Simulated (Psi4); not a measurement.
# C2H2N2S (1,3,4-Thiadiazole) at B3LYP/6-31G(d) (Cartesian functions)

Aim: the vertical ionisation energy of C2H2N2S (1,3,4-Thiadiazole) at B3LYP/6-31G* (Cartesian functions), from 2 runs. The job is set up through a Python script.

The results are computed with Psi4 1.11.

1 further run of the same task is left out (set aside as unsound or not needed).

## 1. Starting point

C2H2N2S has 7 atoms, charge 0, and is taken as a singlet. As SMILES, `c1nncs1`. The shape is that of a PBE0-D4/def2-TZVP optimisation.

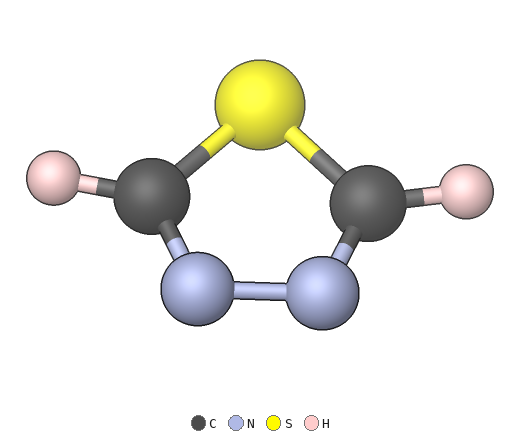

The structure, seen from a chosen angle (carbon dark grey, nitrogen light blue, sulfur yellow, hydrogen pink).

## 2. A single-point energy at B3LYP/6-31G(d) (Cartesian functions)

File calc.py:

```python
import psi4

psi4.set_memory(2200000000)
psi4.set_num_threads(1)
psi4.set_output_file('psi4.out', False)

mol = psi4.geometry("""
0 1
C     -0.441870     0.687030     0.847880
N     -1.253510    -0.118070     0.239750
N     -0.637390    -0.855000    -0.710930
C      0.627200    -0.591640    -0.801710
S      1.175790     0.605040     0.293010
H     -0.754010     1.354990     1.638180
H      1.283780    -1.082350    -1.506180
symmetry c1
no_reorient
no_com
""")

psi4.set_options({
    'basis': '6-31G*',
    'puream': False,
    'e_convergence': 1e-09,
    'd_convergence': 1e-08,
    'scf_type': 'pk',
    'dft_radial_points': 99,
    'dft_spherical_points': 590,
})

energy_value, wavefunction = psi4.energy('b3lyp', molecule=mol, return_wfn=True)
print('E =', round(energy_value, 9))
for k, v in sorted(psi4.core.scalar_variables().items()):
    print(f'{k:45s} {v:18.10f}')
```

Command:

```bash
$ python calc.py
```

psi4.out:

```text
[...]
  Running in c1 symmetry.
[...]
  Nuclear repulsion =  208.478373458827093
[...]
  Multiplicity = 1
[...]
  Nalpha       = 22
  Nbeta        = 22
[...]
    Number of basis functions: 83
[...]
   @RKS iter   1:  -584.82584624426681    1.59917e-01   8.01831e-03 ADIIS/DIIS
[...]
   @RKS iter  12:  -585.06436110165600   -2.50111e-12   7.76330e-09 DIIS
[...]
    Orbital Energies [Eh]
    ---------------------
    Doubly Occupied:
       1A    -88.937328     2A    -14.373162     3A    -14.372931
       4A    -10.264141     5A    -10.264138     6A     -8.000985
       7A     -5.964243     8A     -5.961040     9A     -5.958481
      10A     -1.049421    11A     -0.835759    12A     -0.829519
      13A     -0.635872    14A     -0.601845    15A     -0.525160
      16A     -0.449842    17A     -0.439134    18A     -0.435097
      19A     -0.315358    20A     -0.310176    21A     -0.294851
      22A     -0.269919
[...]
  @RKS Final Energy:  -585.06436110165600
   => Energetics <=
    Nuclear Repulsion Energy =            208.4783734588270931
    One-Electron Energy =               -1215.4296597241443578
    Two-Electron Energy =                 463.1223888637208006
    DFT Exchange-Correlation Energy =     -41.2354637000593698
    Empirical Dispersion Energy =           0.0000000000000000
    VV10 Nonlocal Energy =                  0.0000000000000000
    Total Energy =                       -585.0643611016560044
[...]
 Multipole Moments:
 ------------------------------------------------------------------------------------
     Multipole            Electronic (a.u.)      Nuclear  (a.u.)        Total (a.u.)
 ------------------------------------------------------------------------------------
 L = 1.  Multiply by 2.5417464519 to convert [e a0] to [Debye]
 Dipole X            :        -12.5737540           13.6402132            1.0664592
 Dipole Y            :         -6.4698849            7.0186885            0.5488036
 Dipole Z            :         -3.1337140            3.3994661            0.2657521
 Magnitude           :                                                    1.2284726
[...]
```

The script printed:

```text
E = -585.064361102
CURRENT ENERGY                                   -585.0643611017
CURRENT REFERENCE ENERGY                         -585.0643611017
DD SOLVATION ENERGY                                 0.0000000000
DFT FUNCTIONAL TOTAL ENERGY                      -585.0643611017
DFT TOTAL ENERGY                                 -585.0643611017
DFT VV10 ENERGY                                     0.0000000000
DFT XC ENERGY                                     -41.2354637001
GRID ELECTRONS ALPHA                               22.0000000895
GRID ELECTRONS BETA                                22.0000000895
GRID ELECTRONS TOTAL                               44.0000001790
NUCLEAR REPULSION ENERGY                          208.4783734588
ONE-ELECTRON ENERGY                             -1215.4296597241
PCM POLARIZATION ENERGY                             0.0000000000
PE ENERGY                                           0.0000000000
SCF ITERATION ENERGY                             -585.0643611017
SCF ITERATIONS                                     12.0000000000
SCF TOTAL ENERGY                                 -585.0643611017
TWO-ELECTRON ENERGY                               463.1223888637
XC GRID RADIAL POINTS                              99.0000000000
XC GRID SPHERICAL POINTS                          590.0000000000
XC GRID TOTAL POINTS                           382986.0000000000
```

It took 13 s on 1 thread of Intel Xeon Platinum 8375C at 2.90GHz (Ice Lake), shared host; peak memory 1.1 GiB.

## 3. The doublet cation: energy and gradient at UB3LYP/6-31G(d) (Cartesian functions)

File c2h2n2s.xyz:

```xyz
7
C2H2N2S
C     -0.441870     0.687030     0.847880
N     -1.253510    -0.118070     0.239750
N     -0.637390    -0.855000    -0.710930
C      0.627200    -0.591640    -0.801710
S      1.175790     0.605040     0.293010
H     -0.754010     1.354990     1.638180
H      1.283780    -1.082350    -1.506180
```

File c2h2n2s.py:

```python
import psi4

psi4.set_memory(2200000000)
psi4.set_num_threads(1)
psi4.core.set_output_file('run.log', False)

with open('c2h2n2s.xyz') as f:
    atoms = ''.join(f.readlines()[2:])
m = psi4.geometry('1 2\n' + atoms + 'symmetry c1')

options = {'basis': '6-31G*', 'reference': 'uks', 'puream': False, 'e_convergence': 1e-09, 'd_convergence': 1e-08, 'scf_type': 'pk', 'dft_radial_points': 99, 'dft_spherical_points': 590, 'maxiter': 100}
psi4.set_options(options)

e_tot, wfn = psi4.gradient('b3lyp', return_wfn=True)
psi4.oeprop(wfn, 'LOWDIN_CHARGES', 'MULLIKEN_CHARGES', 'QUADRUPOLE')
print('gradient / Eh bohr^-1')
print(e_tot.np.round(6))
print(f'energy = {wfn.energy():.10f} Eh')
for k, v in sorted(psi4.core.scalar_variables().items()):
    print(f'{k:45s} {v:18.10f}')
```

Command:

```bash
$ python c2h2n2s.py
```

run.log:

```text
[...]
  Running in c1 symmetry.
[...]
  Nuclear repulsion =  208.478373458827093
[...]
  Multiplicity = 2
[...]
  Nalpha       = 22
  Nbeta        = 21
[...]
    Number of basis functions: 83
[...]
   @UKS iter   1:  -584.43191143786737    5.53852e-01   7.55725e-03 DIIS/ADIIS
[...]
   @UKS iter  17:  -584.69898631690785   -1.70530e-12   3.00802e-09 DIIS
[...]
   @S^2 Observed:                7.570826634E-01
[...]
  @UKS Final Energy:  -584.69898631690785
   => Energetics <=
    Nuclear Repulsion Energy =            208.4783734588270931
    One-Electron Energy =               -1203.7870938844109787
    Two-Electron Energy =                 451.5308021641440064
    DFT Exchange-Correlation Energy =     -40.9210680554679485
    Empirical Dispersion Energy =           0.0000000000000000
    VV10 Nonlocal Energy =                  0.0000000000000000
    Total Energy =                       -584.6989863169078490
[...]
  -Total Gradient:
     Atom            X                  Y                   Z
    ------   -----------------  -----------------  -----------------
       1        0.015885344622    -0.015695844396    -0.021054486649
       2       -0.041199974468     0.049954965616     0.064282406490
       3        0.041985378496    -0.049550821751    -0.064082527401
       4       -0.012015792282     0.017689933158     0.022012557501
       5       -0.005291202964    -0.002725870290    -0.001318134239
       6        0.001894242513    -0.001717313626    -0.002347545218
       7       -0.001254139767     0.002046930831     0.002508695162
[...]
 Multipole Moments:
 ------------------------------------------------------------------------------------
     Multipole            Electronic (a.u.)      Nuclear  (a.u.)        Total (a.u.)
 ------------------------------------------------------------------------------------
 L = 1.  Multiply by 2.5417464519 to convert [e a0] to [Debye]
 Dipole X            :          0.1956816            0.2273919            0.4230734
 Dipole Y            :          0.1006861            0.1170480            0.2177341
 Dipole Z            :          0.0487797            0.0566405            0.1054203
 Magnitude           :                                                    0.4873528
 L = 2.  Multiply by 1.3450342976 to convert [e a0^2] to [Debye ang]
 Quadrupole XX       :       -164.9289991          144.7252677          -20.2037314
 Quadrupole XY       :        -33.7948189           32.7286855           -1.0661334
[...]
  Mulliken Charges: (a.u.)
   Center  Symbol    Alpha    Beta     Spin     Total
       1     C     3.04570  3.03560  0.01010 -0.08130
       2     N     3.74056  3.27670  0.46386 -0.01726
       3     N     3.74056  3.27671  0.46385 -0.01726
       4     C     3.04570  3.03560  0.01010 -0.08130
       5     S     7.74079  7.68485  0.05593  0.57436
       6     H     0.34335  0.34527 -0.00192  0.31138
       7     H     0.34335  0.34527 -0.00192  0.31138
   Total alpha = 22.00000, Total beta = 21.00000, Total charge =  1.00000
  Lowdin Charges: (a.u.)
[...]
```

The script printed:

```text
gradient / Eh bohr^-1
[[ 0.015885 -0.015696 -0.021054]
 [-0.0412    0.049955  0.064282]
 [ 0.041985 -0.049551 -0.064083]
 [-0.012016  0.01769   0.022013]
 [-0.005291 -0.002726 -0.001318]
 [ 0.001894 -0.001717 -0.002348]
 [-0.001254  0.002047  0.002509]]
energy = -584.6989863169 Eh
CURRENT ENERGY                                   -584.6989863169
CURRENT REFERENCE ENERGY                         -584.6989863169
DD SOLVATION ENERGY                                 0.0000000000
DFT FUNCTIONAL TOTAL ENERGY                      -584.6989863169
DFT TOTAL ENERGY                                 -584.6989863169
DFT VV10 ENERGY                                     0.0000000000
DFT XC ENERGY                                     -40.9210680555
GRID ELECTRONS ALPHA                               22.0000000876
GRID ELECTRONS BETA                                21.0000001035
GRID ELECTRONS TOTAL                               43.0000001911
NUCLEAR REPULSION ENERGY                          208.4783734588
ONE-ELECTRON ENERGY                             -1203.7870938844
PCM POLARIZATION ENERGY                             0.0000000000
PE ENERGY                                           0.0000000000
SCF ITERATION ENERGY                             -584.6989863169
SCF ITERATIONS                                     17.0000000000
SCF TOTAL ENERGY                                 -584.6989863169
TWO-ELECTRON ENERGY                               451.5308021641
XC GRID RADIAL POINTS                              99.0000000000
XC GRID SPHERICAL POINTS                          590.0000000000
XC GRID TOTAL POINTS                           382986.0000000000
```

It took 33 s on 1 thread of Intel Xeon Platinum 8375C at 2.90GHz (Ice Lake), shared host; peak memory 1.1 GiB.

## 4. What came out

Level: B3LYP/6-31G* (Cartesian functions).

| quantity | value |
| --- | --- |
| singlet C2H2N2S: total energy | -585.06436 Eh |
| singlet C2H2N2S: dipole moment | 3.12 D |
| singlet C2H2N2S: HOMO energy | -7.34 eV |
| singlet C2H2N2S: LUMO energy | -1.18 eV |
| singlet C2H2N2S: HOMO–LUMO gap | 6.17 eV |
| doublet cation: total energy | -584.69899 Eh |
| doublet cation: HOMO energy (highest over α and β) | -15.02 eV |
| doublet cation: LUMO energy (lowest over α and β) | -12.54 eV |
| doublet cation: ⟨S²⟩ | 0.757 |
| doublet cation: largest force on an atom | 4.692 eV/Å |
| vertical ionisation energy (to the doublet cation) | 9.942 eV |

In words: The vertical ionisation energy comes to 9.94 eV (229 kcal/mol). −ε(HOMO) before ionisation, 7.34 eV, is 2.60 eV below this ionisation energy.
